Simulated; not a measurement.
CH2BF (SMILES B[C]F): methods side by side

The species is CH2BF (5 atoms), meant as a triplet with charge 0. As SMILES, `B[C]F`. The coordinates come from a GFN2-xTB relaxation.

Quantity: the electronic atomisation energy, in eV. The values are calculated. Electronic energies at fixed atoms, without zero-point motion or spin-orbit coupling.

| level | kind | program | value (eV) | less FCI/STO-3G | CPU time (all runs) |
| --- | --- | --- | --- | --- | --- |
| UHF/STO-3G | Hartree–Fock | unnamed code | 16.48 | -1.49 | 0.3 s |
| U-revPBE/STO-3G | GGA | unnamed code | 22.01 | +4.04 | 3.1 s |
| U-r2SCAN/STO-3G | meta-GGA | unnamed code | 22.03 | +4.06 | 5.5 s |
| UBHLYP/STO-3G | global hybrid | unnamed code | 20.49 | +2.52 | 1.9 s |
| UCAM-B3LYP/STO-3G | range-separated hybrid | unnamed code | 21.79 | +3.82 | 2.2 s |
| RPA@PBE/STO-3G | RPA | unnamed code | 16.88 | -1.09 | 2.3 s |
| UCCSDT(Q)/STO-3G | coupled cluster or CI | unnamed code | 17.97 | 0.00 | 2.5 s |
| FCI/STO-3G | exact in the basis | unnamed code | 17.97 | 0.00 | 40 s |

FCI/STO-3G is exact within its basis and frozen core, so for wave-function methods in that basis the difference is their error; functionals converge differently with the basis, so for them it is only a difference. The values span 16.48 to 22.03 eV. All rows use very small basis sets, so none should be taken for the real molecule's value. In so small a basis fixed costs decide the times, and correlated methods can beat functionals. CPU times are rough (shared hosts).

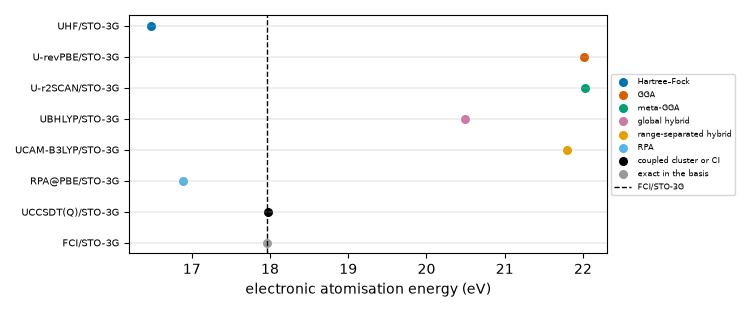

The values of the table, level by level.

Hardware for the timed runs behind this: one thread of AMD EPYC 7R43 (Zen 3). The machines were shared, and the program was a development build.
